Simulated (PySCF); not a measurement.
**Saddle-point search of C$_{5}$H$_{7}$B**

C$_{5}$H$_{7}$B, computed with B3LYP-D3(BJ)/def2-SVP saddle search from the GFN2-xTB point and Hessian, gas phase (PySCF 2.14.0).

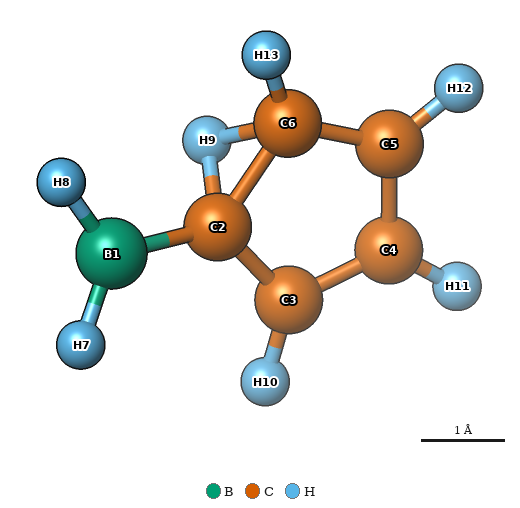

Figure 1. The input geometry (ball-and-stick view, seen at a tilt; atoms are numbered from 1 in the order of the input). Bond lengths as drawn: B–C 1.52 Å, B–H 1.17 Å, C–C 1.37 to 1.52 Å and C–H 1.07 to 1.30 Å.

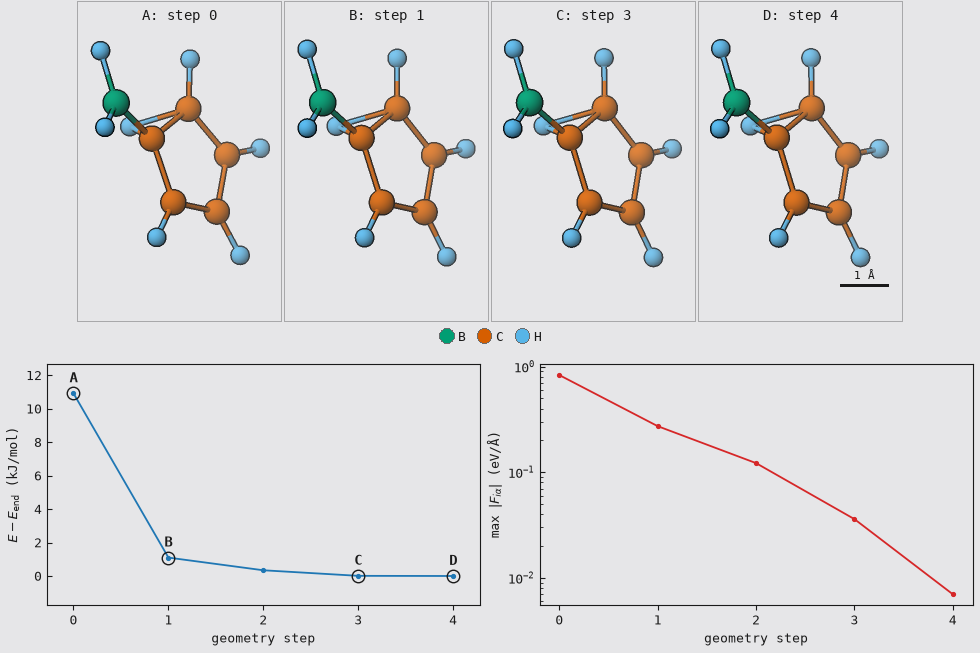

Figure 2. Frames of the saddle-point search (ball-and-stick view, seen at a tilt) above the curves, on which the letters mark them (steps are counted from 0).

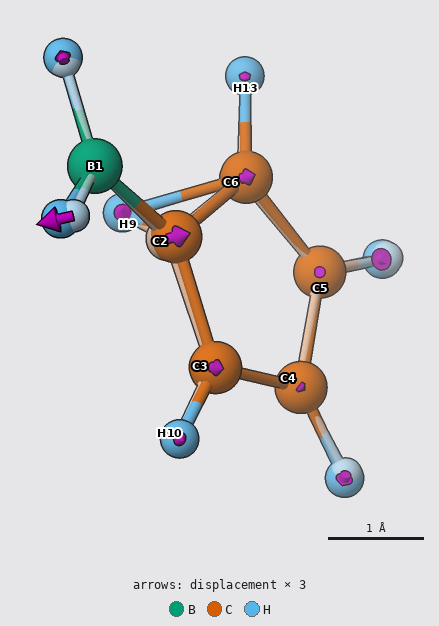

Figure 3. Start (faint) and end (solid) with the displacements as pink arrows, magnified 3 times (ball-and-stick view, seen at a tilt). The two geometries are laid on each other by the best rigid fit. H7 moves most after the best rigid fit: 0.14 Å. Largest moves by element: H 0.14 Å, C 0.10 Å, B 0.02 Å. Distances before and after: C6–H9 1.300 → 1.356 Å, B1–H7 1.169 → 1.206 Å, C2–H9 1.239 → 1.265 Å, C4–C5 1.402 → 1.421 Å. Among the angles that change: B1–C2–H9 110.4° → 104.0°, H9–C6–H13 108.7° → 105.4°, C2–H9–C6 73.6° → 70.6°. Over 4 geometry steps the energy falls by 10.9 kJ/mol. The largest force component goes from 0.83 to 0.007 eV/Å. (Atoms are counted from 1 in the order of the input.)

The input and output of the run follow.

The input
```
{"job": {"xc": "B3LYP", "basis": "def2-SVP", "kind": "refine"}, "charge": 0, "multiplicity": 1}
B      2.101308    -0.312497    -0.264041
C      0.597522    -0.098966    -0.209855
C     -0.162375     1.031099    -0.635606
C     -1.429628     0.977924    -0.114232
C     -1.560723    -0.162596     0.691202
C     -0.379139    -0.877900     0.660863
H      2.801540     0.540905    -0.649603
H      2.562524    -1.326653     0.100343
H      0.002607    -1.129398    -0.556582
H      0.222510     1.798534    -1.281835
H     -2.209670     1.698541    -0.284703
H     -2.434748    -0.427537     1.258723
H     -0.111727    -1.711456     1.285326
```

The first line tells a small driver script what to run in PySCF; the rest is the geometry in Å.

Run as:
```bash
OMP_NUM_THREADS=1 python <driver script> task.json out
```

The program's output
```
step      E/eV     max force
  0     -5969.21263   0.9267
  1     -5969.31440   0.3070
  2     -5969.32225   0.1605
  3     -5969.32570   0.0510
  4     -5969.32580   0.0093
```

Trajectory as extended XYZ (Å, eV, eV/Å), 5 frames, from step=0 to step=4
```
13
Properties=species:S:1:pos:R:3:forces:R:3 step=0 energy=-5969.21263
B     2.1013   -0.3125   -0.2640   -0.8310  -0.0840   0.0170
C     0.5975   -0.0990   -0.2099    0.3710   0.4160   0.5200
C    -0.1624    1.0311   -0.6356    0.2570   0.0250  -0.2090
C    -1.4296    0.9779   -0.1142   -0.2140   0.2850   0.1350
C    -1.5607   -0.1626    0.6912   -0.2180  -0.1370  -0.0620
C    -0.3791   -0.8779    0.6609    0.2970   0.1600   0.2710
H     2.8015    0.5409   -0.6496    0.5310   0.6750  -0.3480
H     2.5625   -1.3267    0.1003    0.3640  -0.7880   0.2650
H     0.0026   -1.1294   -0.5566   -0.1500  -0.6050  -0.4760
H     0.2225    1.7985   -1.2818    0.2150   0.3560  -0.4070
H    -2.2097    1.6985   -0.2847   -0.4180   0.3770  -0.1350
H    -2.4347   -0.4275    1.2587   -0.4440  -0.2070   0.2710
H    -0.1117   -1.7115    1.2853    0.2400  -0.4730   0.1570
13
Properties=species:S:1:pos:R:3:forces:R:3 step=1 energy=-5969.31440
B     2.1037   -0.3241   -0.2682   -0.2510   0.0610  -0.0080
C     0.6053   -0.0652   -0.1537    0.1310   0.0430   0.1490
C    -0.1611    1.0592   -0.6101    0.1440   0.0810  -0.0930
C    -1.4438    0.9901   -0.1083   -0.1370   0.1370   0.0060
C    -1.5799   -0.1702    0.6870   -0.1280  -0.0720   0.0810
C    -0.3718   -0.8537    0.6986    0.1200  -0.0470   0.0460
H     2.8261    0.5046   -0.7395    0.1160   0.1660  -0.1050
H     2.5633   -1.3611    0.1085    0.1060  -0.2730   0.0920
H     0.0406   -1.1178   -0.5545   -0.0040  -0.1160  -0.0760
H     0.2313    1.8260   -1.2687    0.0700   0.1150  -0.1470
H    -2.2430    1.6974   -0.3107   -0.1230   0.1150  -0.0510
H    -2.4760   -0.4704    1.2223   -0.1130  -0.0660   0.0600
H    -0.0947   -1.7149    1.2975    0.0680  -0.1440   0.0460
13
Properties=species:S:1:pos:R:3:forces:R:3 step=2 energy=-5969.32225
B     2.1063   -0.3275   -0.2732   -0.0810   0.0780  -0.0730
C     0.6140   -0.0410   -0.1117    0.1220   0.0910   0.0510
C    -0.1547    1.0824   -0.5829   -0.0340  -0.0450  -0.0140
C    -1.4522    0.9934   -0.1078    0.0070   0.0500   0.0190
C    -1.5910   -0.1773    0.6836   -0.0060  -0.0490  -0.0140
C    -0.3688   -0.8443    0.7194   -0.0300   0.0580   0.0740
H     2.8317    0.4637   -0.8306   -0.0740  -0.0220   0.0780
H     2.5549   -1.3740    0.1194    0.0510  -0.0690   0.0300
H     0.0747   -1.0942   -0.5331   -0.0310  -0.1080  -0.1050
H     0.2416    1.8498   -1.2440    0.0260   0.0380  -0.0500
H    -2.2611    1.6888   -0.3330   -0.0140   0.0260  -0.0100
H    -2.5032   -0.5047    1.1841    0.0330   0.0070   0.0030
H    -0.0923   -1.7150    1.3097    0.0320  -0.0540   0.0100
13
Properties=species:S:1:pos:R:3:forces:R:3 step=3 energy=-5969.32570
B     2.1026   -0.3276   -0.2692   -0.0320  -0.0230   0.0160
C     0.6105   -0.0485   -0.1263    0.0040  -0.0190  -0.0150
C    -0.1580    1.0747   -0.5981    0.0280   0.0140  -0.0100
C    -1.4498    0.9967   -0.1064   -0.0240   0.0120  -0.0110
C    -1.5867   -0.1730    0.6882   -0.0100  -0.0070   0.0190
C    -0.3683   -0.8464    0.7142    0.0060  -0.0300   0.0020
H     2.8268    0.4911   -0.7729    0.0270   0.0360  -0.0240
H     2.5590   -1.3811    0.1057   -0.0010  -0.0070   0.0040
H     0.0618   -1.1087   -0.5467    0.0090   0.0150   0.0120
H     0.2365    1.8364   -1.2702   -0.0010  -0.0010   0.0050
H    -2.2570    1.6973   -0.3263    0.0030  -0.0020   0.0010
H    -2.4911   -0.4908    1.2066   -0.0040  -0.0020   0.0010
H    -0.0865   -1.7201    1.3013   -0.0060   0.0140  -0.0030
13
Properties=species:S:1:pos:R:3:forces:R:3 step=4 energy=-5969.32580
B     2.1025   -0.3272   -0.2691    0.0060  -0.0010  -0.0070
C     0.6103   -0.0502   -0.1273   -0.0050   0.0040   0.0050
C    -0.1570    1.0741   -0.5981   -0.0010  -0.0020   0.0000
C    -1.4495    0.9966   -0.1067    0.0020   0.0010   0.0020
C    -1.5871   -0.1732    0.6881   -0.0030   0.0000  -0.0020
C    -0.3693   -0.8483    0.7130    0.0040   0.0050   0.0010
H     2.8257    0.4933   -0.7767   -0.0020  -0.0010   0.0020
H     2.5606   -1.3790    0.1089    0.0010  -0.0020   0.0000
H     0.0610   -1.1099   -0.5463    0.0010  -0.0020  -0.0020
H     0.2381    1.8362   -1.2691    0.0010   0.0010   0.0000
H    -2.2555    1.6986   -0.3251   -0.0040   0.0020  -0.0020
H    -2.4917   -0.4904    1.2068   -0.0030  -0.0010   0.0000
H    -0.0881   -1.7207    1.3015    0.0020  -0.0030   0.0020
```

Summary

```json
{"quantity": "outcome", "value": "converged"}
{"quantity": "total energy", "value": "−219.368679 hartree"}
{"quantity": "hardware", "value": "1 CPU thread, shared host"}
{"quantity": "wall time", "value": "55 s"}
{"quantity": "peak memory", "value": "0.56 GiB"}
```

Hardware used: one thread of Intel Xeon Platinum 8488C. The machine was shared with other jobs.
